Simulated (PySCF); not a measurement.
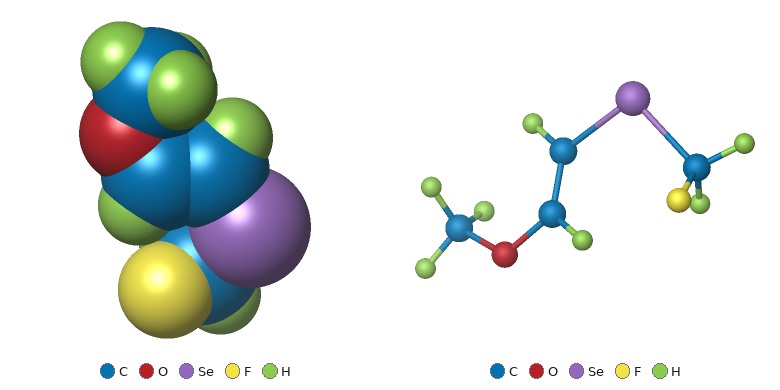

Both panels show the same species.

Computed geometry: GFN2-xTB optimisation. No frequency run is at hand to confirm it as a minimum.

What is the molecular formula?

C₄H₇FOSe, 14 atoms: 4 carbon, 7 hydrogen, 1 fluorine, 1 oxygen and 1 selenium.

Name some functional groups or characteristic bonds that it holds.

Among them: ether, alkene, C–F bond.

The parts below concern this one geometry. Atoms keep their numbers from picture to picture.

### Geometry

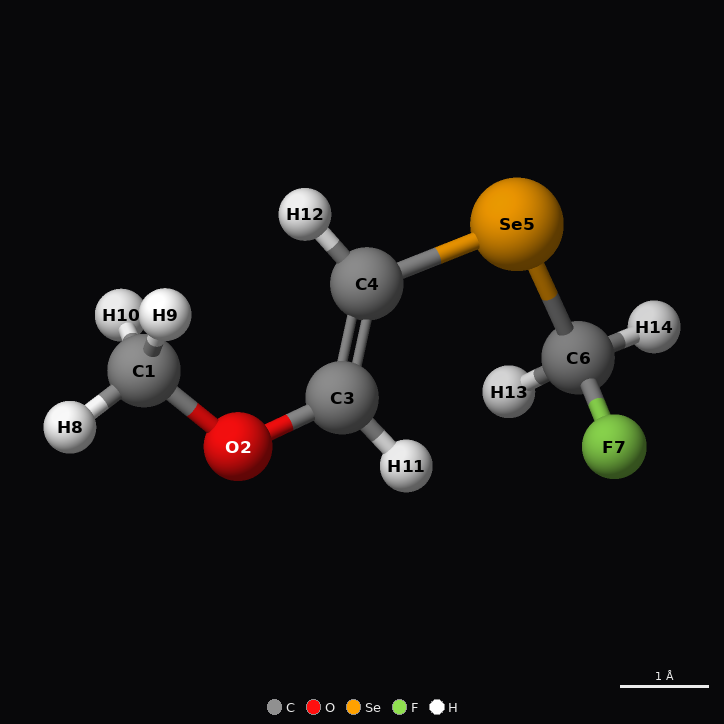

Atoms carry their numbers in the input. No frequency run is at hand to confirm it as a minimum.

Which atoms are bonded, and how long are the bonds?

| bond | length (Å) | order |
| --- | --- | --- |
| C1–O2 | 1.409 | single |
| C1–H8 | 1.088 | single |
| C1–H9 | 1.094 | single |
| C1–H10 | 1.095 | single |
| O2–C3 | 1.349 | single |
| C3–C4 | 1.330 | double |
| C3–H11 | 1.081 | single |
| C4–Se5 | 1.904 | single |
| C4–H12 | 1.078 | single |
| Se5–C6 | 1.958 | single |
| C6–F7 | 1.359 | single |
| C6–H13 | 1.094 | single |
| C6–H14 | 1.093 | single |

### Dipole moment

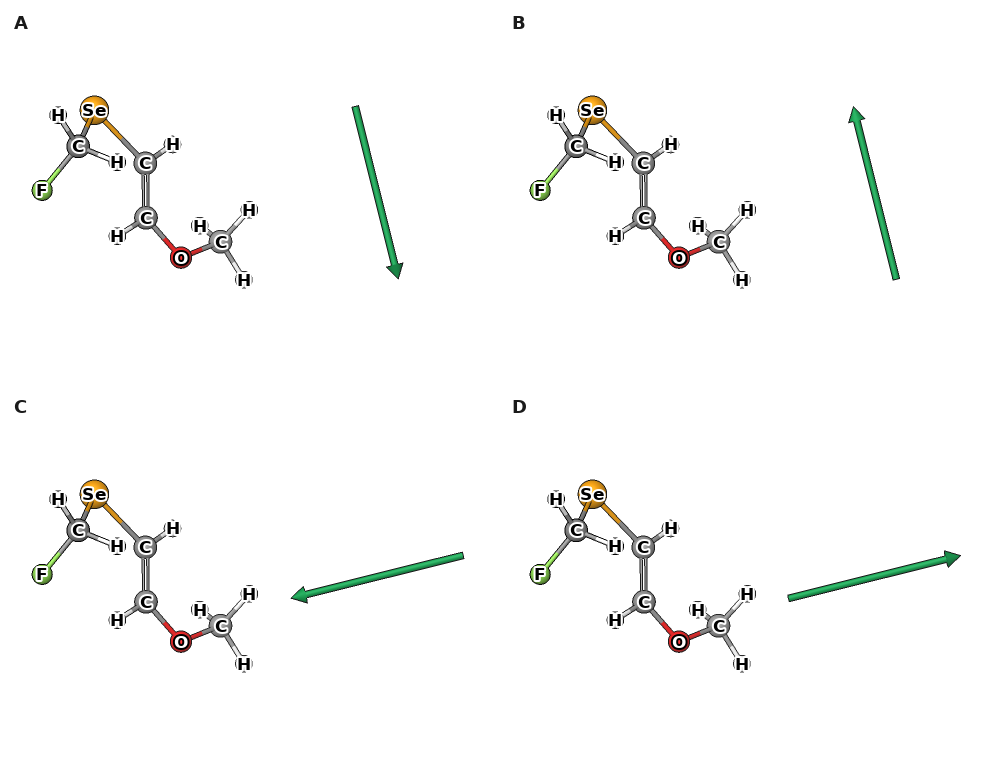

The same molecule four times, each with an arrow. No frequency run is at hand to confirm it as a minimum. Level of theory: PBE0/pcSseg-1, gas phase (PySCF 2.14.0).

Which arrow points along the dipole moment, from the negative to the positive end?

D. The dipole moment is 2.19 D.

### NMR shielding

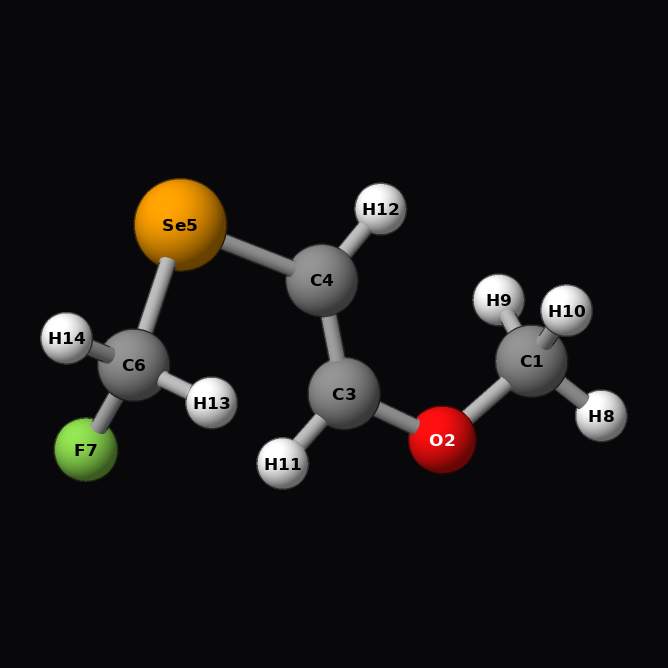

No frequency run is at hand to confirm it as a minimum. Level of theory: GIAO PBE0/pcSseg-1 NMR shielding, non-relativistic, gas phase (PySCF 2.14.0). Principal shieldings σ11 ≤ σ22 ≤ σ33, span Ω = σ33 − σ11, skew κ = 3(σiso − σ22)/Ω.

Give the shielding tensors of the F atoms.

| atom | σ11 | σ22 | σ33 | σiso | Ω | κ |
| --- | --- | --- | --- | --- | --- | --- |
| F7 | 338.6 | 364.5 | 468.7 | 390.6 | 130.1 | 0.60 |

Shieldings and span in ppm.

### Quadrupole coupling

No frequency run is at hand to confirm it as a minimum. Electric field gradients from the ground-state density, PBE0/pcSseg-1 (PySCF 2.14.0), non-relativistic apart from any core potentials.

Give the largest field-gradient component, the quadrupole coupling constant and the asymmetry for 17O at O2 (Q = −25.6 mb).

```tsv
atom	V_zz (a.u.)	e²qQ/h (MHz)	η
O2	1.874	−11.27	0.64
```

The geometry is semi-empirical. Around Se such bond lengths and angles can be off by a tenth of an ångström or more and by several degrees, and values that hang on the shape move with them.

Time and hardware: the PBE0/pcSseg-1 NMR shielding run behind this (14 atoms in its input) needed 20 s of wall time on one thread (processor not recorded).
